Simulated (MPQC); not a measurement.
# Be2S2 ((BeS)2 ring): levels of theory compared

Wanted: a comparison of 5 runs (HF/STO-3G, HF/3-21G, HF/def2-SVP, PBE0/def2-SVP, PBE/aug-cc-pVDZ) of Be2S2 ((BeS)2 ring). 

The calculation is run with MPQC 2.3.1.

## 1. The molecule

Be2S2 has 4 atoms, charge 0, and is taken as a singlet. The shape comes from GFN2-xTB, which is rough for such elements, and wasn't checked as a minimum.

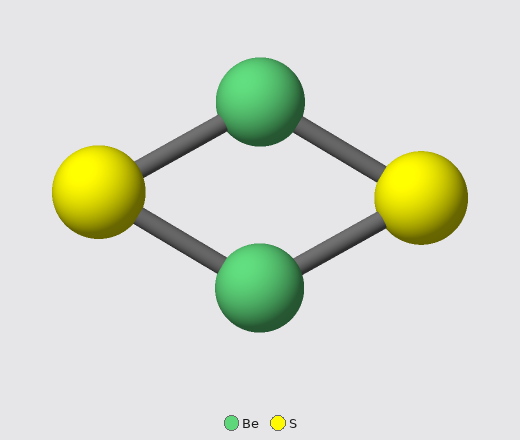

The structure, seen from a chosen angle (beryllium green, sulfur yellow).

## 2. Energy and forces at HF/STO-3G (run 1)

job.in

```
% emacs should use -*- KeyVal -*- mode
molecule<Molecule>: (
    symmetry = c1
    unit = angstrom
    { atoms geometry } = {
        Be [ -0.163610 0.458440 -0.865020 ]
        S  [ 1.547970 0.711670 0.078920 ]
        Be [ 0.163550 -0.458440 0.865820 ]
        S  [ -1.547910 -0.711670 -0.079720 ]
    }
)
basis<GaussianBasisSet>: (
    name = "STO-3G"
    molecule = $:molecule
    basisdir = "."
    puream = yes
)
mpqc: (
    checkpoint = no
    savestate = no
    restart = no
    do_energy = yes
    do_gradient = yes
    optimize = no
    mole<CLHF>: (
        molecule = $:molecule
        basis = $:basis
        total_charge = 0
        memory = 1000000000
        print_evals = yes
        print_npa = yes
        maxiter = 120
        value_accuracy = 1e-08
        guess_wavefunction<CLHF>: (
            molecule = $:molecule
            total_charge = 0
            memory = 1000000000
            value_accuracy = 1e-3
            basis<GaussianBasisSet>: (
                name = "STO-3G"
                molecule = $:molecule
            )
        )
    )
)
```

The basis set STO-3G is read from a file made from the Basis Set Exchange's data (not shown).

Command:

```bash
mpqc -o job.out job.in
```

Log:

```text
MPQC: Massively Parallel Quantum Chemistry
[...]
      CLSCF::init: total charge = 0
[...]
      nbasis = 28
[...]
      iter     1 energy = -814.4572052546 delta = 4.32972e-01
[...]
  LUMO is    21   A =   0.117520
  total scf energy = -815.3836774043
[...]
Value of the MolecularEnergy: -815.3836774043
  Gradient of the MolecularEnergy:
      1   -0.0037735400
      2    0.0116123792
      3   -0.0215658040
      4    0.0583202281
      5    0.0269559271
      6    0.0026953751
      7    0.0037774509
      8   -0.0116723211
      9    0.0217919181
     10   -0.0583241390
     11   -0.0268959852
     12   -0.0029214892
[...]
      symmetry = c1
[...]
```

Run time: 0.36 s. Hardware: 1 thread of Arm Neoverse V2, shared host.

## 3. Energy and forces at HF/3-21G (run 2)

input.in

```
% emacs should use -*- KeyVal -*- mode
molecule<Molecule>: (
   symmetry = c1
   unit = bohr
   { atoms geometry } = {
      Be [ -0.30917809   0.86632604  -1.63465089 ]
      S  [ 2.92523935   1.34486139   0.14913719 ]
      Be [ 0.30906471  -0.86632604   1.63616267 ]
      S  [ -2.92512597  -1.34486139  -0.15064897 ]
   }
)
basis<GaussianBasisSet>: (
   name = "3-21G"
   molecule = $:molecule
   basisdir = "."
   puream = yes
)
mpqc: (
   checkpoint = no
   savestate = no
   restart = no
   do_energy = yes
   do_gradient = yes
   optimize = no
   mole<CLHF>: (
      molecule = $:molecule
      basis = $:basis
      total_charge = 0
      memory = 1000000000
      print_evals = yes
      print_npa = yes
      maxiter = 120
      value_accuracy = 1e-08
      guess_wavefunction<CLHF>: (
         molecule = $:molecule
         total_charge = 0
         memory = 1000000000
         value_accuracy = 1e-3
         basis<GaussianBasisSet>: (
            name = "STO-3G"
            molecule = $:molecule
         )
      )
   )
)
```

The basis set 3-21G is read from a file made from the Basis Set Exchange's data (not shown).

Command:

```bash
mpqc input.in > input.out
```

Log:

```text
MPQC: Massively Parallel Quantum Chemistry
[...]
      CLSCF::init: total charge = 0
[...]
      nbasis = 28
[...]
      iter     1 energy = -814.4572050642 delta = 4.32972e-01
[...]
  LUMO is    21   A =  -0.013330
  total scf energy = -820.3712314819
[...]
Value of the MolecularEnergy: -820.3712314819
  Gradient of the MolecularEnergy:
      1    0.0017444195
      2   -0.0031654779
      3    0.0065069558
      4    0.0122735094
      5    0.0058548822
      6    0.0002424589
      7   -0.0017394667
      8    0.0031119704
      9   -0.0063254537
     10   -0.0122784622
     11   -0.0058013746
     12   -0.0004239610
[...]
      symmetry = c1
[...]
```

It took 1.3 s on 1 thread of Arm Neoverse V2, shared host.

Run 3 isn't shown in full; the table further down has it.

## 4. Energy and forces at PBE0/def2-SVP (run 4)

run.in

```
molecule<Molecule>: (
    symmetry = c1
    unit = bohr
    { atoms geometry } = {
        Be [ -0.30917809 0.86632604 -1.63465089 ]
        S  [ 2.92523935 1.34486139 0.14913719 ]
        Be [ 0.30906471 -0.86632604 1.63616267 ]
        S  [ -2.92512597 -1.34486139 -0.15064897 ]
    }
)
basis<GaussianBasisSet>: (
    name = "def2-SVP"
    molecule = $:molecule
    basisdir = "."
    puream = yes
)
mpqc: (
    checkpoint = no
    savestate = no
    restart = no
    do_energy = yes
    do_gradient = yes
    optimize = no
    mole<CLKS>: (
        molecule = $:molecule
        basis = $:basis
        total_charge = 0
        memory = 1000000000
        print_evals = yes
        print_npa = yes
        maxiter = 120
        value_accuracy = 1e-08
        functional<SumDenFunctional>: (
            a0 = 0.25
            coefs = [ 0.75 1 ]
            funcs: [ <PBEXFunctional>: () <PBECFunctional>: () ]
        )
        integrator<RadialAngularIntegrator>: ( grid = xfine )
        guess_wavefunction<ExtendedHuckelWfn>: (
            molecule = $:molecule
            total_charge = 0
            multiplicity = 1
            basis<GaussianBasisSet>: (
                name = "STO-3G"
                molecule = $:molecule
            )
        )
    )
)
```

The basis set def2-SVP is read from a file made from the Basis Set Exchange's data (not shown).

Command:

```bash
mpqc -o run.out run.in
```

Log:

```text
MPQC: Massively Parallel Quantum Chemistry
[...]
  CLSCF::init: total charge = 0
[...]
  nbasis = 54
[...]
  Integrated electron density error = -0.002865297828
  iter     1 energy = -716.1053815862 delta = 1.84632e-01
  Integrated electron density error = -0.003487584013
  iter     2 energy = -819.0335129411 delta = 2.46795e-01
[...]
  Integrated electron density error = 0.000000342563
  iter    21 energy = -825.3793952344 delta = 1.65857e-08
  Integrated electron density error = 0.000000342562
  iter    22 energy = -825.3793952344 delta = 1.19244e-08
  Integrated electron density error = 0.000000342563
  iter    23 energy = -825.3793952344 delta = 1.70143e-08
[...]
  LUMO is    21   A =  -0.108759
  total scf energy = -825.3793952344
[...]
  Integrated electron density error = 0.000000332943
  Total Gradient:
[...]
Value of the MolecularEnergy: -825.3793952344
  Gradient of the MolecularEnergy:
      1    0.0001757543
      2    0.0009736326
      3   -0.0013748902
      4    0.0127287796
      5    0.0060402176
      6    0.0003121194
      7   -0.0001711370
      8   -0.0010251747
      9    0.0015430870
     10   -0.0127333968
     11   -0.0059886754
     12   -0.0004803162
[...]
        symmetry = c1
[...]
```

Run time: 23 s. Hardware: 1 thread of Arm Neoverse V2, shared host; peak memory 0.24 GiB.

## 5. Energy and forces at PBE/aug-cc-pVDZ (run 5)

run.in

```
molecule<Molecule>: (
  symmetry = c1
  unit = angstrom
  { atoms geometry } = {
    Be [ -0.163610     0.458440    -0.865020 ]
    S  [ 1.547970     0.711670     0.078920 ]
    Be [ 0.163550    -0.458440     0.865820 ]
    S  [ -1.547910    -0.711670    -0.079720 ]
  }
)
basis<GaussianBasisSet>: (
  name = "aug-cc-pVDZ"
  molecule = $:molecule
  basisdir = "."
  puream = yes
)
mpqc: (
  checkpoint = no
  savestate = no
  restart = no
  do_energy = yes
  do_gradient = yes
  optimize = no
  mole<CLKS>: (
    molecule = $:molecule
    basis = $:basis
    total_charge = 0
    memory = 1000000000
    print_evals = yes
    print_npa = yes
    maxiter = 120
    value_accuracy = 1e-08
    functional<StdDenFunctional>: ( name = "PBE" )
    integrator<RadialAngularIntegrator>: ( grid = xfine )
    guess_wavefunction<ExtendedHuckelWfn>: (
      molecule = $:molecule
      total_charge = 0
      multiplicity = 1
      basis<GaussianBasisSet>: (
        name = "STO-3G"
        molecule = $:molecule
      )
    )
  )
)
```

The basis set aug-cc-pVDZ is read from a file made from the Basis Set Exchange's data (not shown).

Command:

```bash
mpqc run.in > run.out
```

Log:

```text
MPQC: Massively Parallel Quantum Chemistry
[...]
  CLSCF::init: total charge = 0
[...]
  nbasis = 100
[...]
  Integrated electron density error = -0.001618727954
  iter     1 energy = -716.6786631063 delta = 1.85056e-01
  Integrated electron density error = 0.000611458949
  iter     2 energy = -819.1608829700 delta = 4.44594e-01
[...]
  Integrated electron density error = -0.000000325341
  iter    47 energy = -825.6087477529 delta = 2.97697e-07
  Integrated electron density error = -0.000000325341
  iter    48 energy = -825.6087477529 delta = 2.39244e-08
  Integrated electron density error = -0.000000325342
  iter    49 energy = -825.6087477529 delta = 1.05894e-08
[...]
  LUMO is    21   A =  -0.134836
  total scf energy = -825.6087477529
[...]
  Integrated electron density error = -0.000000479373
  Total Gradient:
[...]
Value of the MolecularEnergy: -825.6087477529
  Gradient of the MolecularEnergy:
      1   -0.0013098968
      2    0.0051870473
      3   -0.0093366553
      4    0.0134381459
      5    0.0063589622
      6    0.0003495158
      7    0.0013156367
      8   -0.0052393251
      9    0.0095061447
     10   -0.0134438858
     11   -0.0063066845
     12   -0.0005190052
[...]
        symmetry = c1
[...]
```

It took 4.8 min on 1 thread of Arm Neoverse V2, shared host; peak memory 0.62 GiB.

## 6. Overview of the runs

```
run            level  starting guess  integration grid  energy (Eh)  HOMO energy (eV)  LUMO energy (eV)  HOMO–LUMO gap (eV)  wall time
  1        HF/STO-3G          STO-3G                 –  -815.383677             -5.89              3.20                9.09     0.36 s
  2         HF/3-21G          STO-3G                 –  -820.371231             -9.53             -0.36                9.17      1.3 s
  3      HF/def2-SVP          STO-3G                 –  -824.165476             -9.26             -0.32                8.94      2.6 s
  4    PBE0/def2-SVP   huckel STO-3G             xfine  -825.379395             -6.84             -2.96                3.88       23 s
  5  PBE/aug-cc-pVDZ   huckel STO-3G             xfine  -825.608748             -5.86             -3.67                2.19    4.8 min
```

## 7. Summary of results

| quantity | value |
| --- | --- |
| run 5: total energy | -825.60875 Eh |
| run 5: HOMO energy | -5.86 eV |
| run 5: LUMO energy | -3.67 eV |
| run 5: HOMO–LUMO gap | 2.19 eV |
| run 5: largest force on an atom | 0.765 eV/Å |

The HOMO–LUMO gap runs from 2.19 eV (PBE/aug-cc-pVDZ) to 9.17 eV (HF/3-21G). The two ends differ in method and basis. Totals of different functionals can't be ranked against each other. In run 1 the basis is minimal, so the values are rough. All runs together took 5.3 min, the longest 4.8 min.
